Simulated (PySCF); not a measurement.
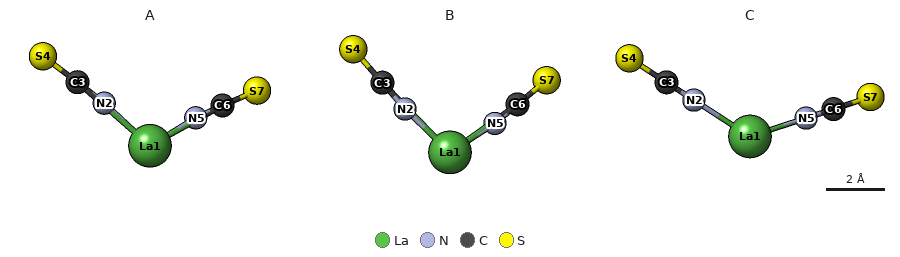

3 geometries from one relaxation of LaC2N2S2 (charge +1), in shuffled order. The picture is a ball-and-stick view, seen at a tilt.

Level of theory: RKS PBE0, La def2-SVP with ECP46, N def2-SVP, C def2-SVP, S def2-SVP; non-relativistic Hamiltonian with scalar-relativistic core potentials; density fitting in PySCF. Set-up: symmetry kept (C2v).

Question: Order the frames from highest to lowest energy.

Answer: C, A, B. They are steps 0, 6, 16, at +20.3 kcal/mol, +0.68 kcal/mol relative to the last. After 16 geometry steps the energy has fallen by 20.3 kcal/mol. Largest force component: 3.9 eV/Å at the start, 0.017 eV/Å at the end. The largest moves after the best rigid fit, 1.06 Å, are those of S4 and S7. Largest moves by element: S 1.06 Å, C 0.64 Å, La 0.58 Å, N 0.51 Å. Among the contacts that change: La1–N2 2.437 → 2.214 Å, La1–C3 3.627 → 3.429 Å, C3–S4 1.610 → 1.558 Å, N2–C3 1.190 → 1.219 Å. Bond angles that change, for instance: N2–La1–N5 131.8° → 107.2°, La1–N5–C6 180.0° → 173.8°. The run took 3.1 min on 2 threads of Intel(R) Xeon(R) Processor, on a shared host, peak memory 0.99 GiB.
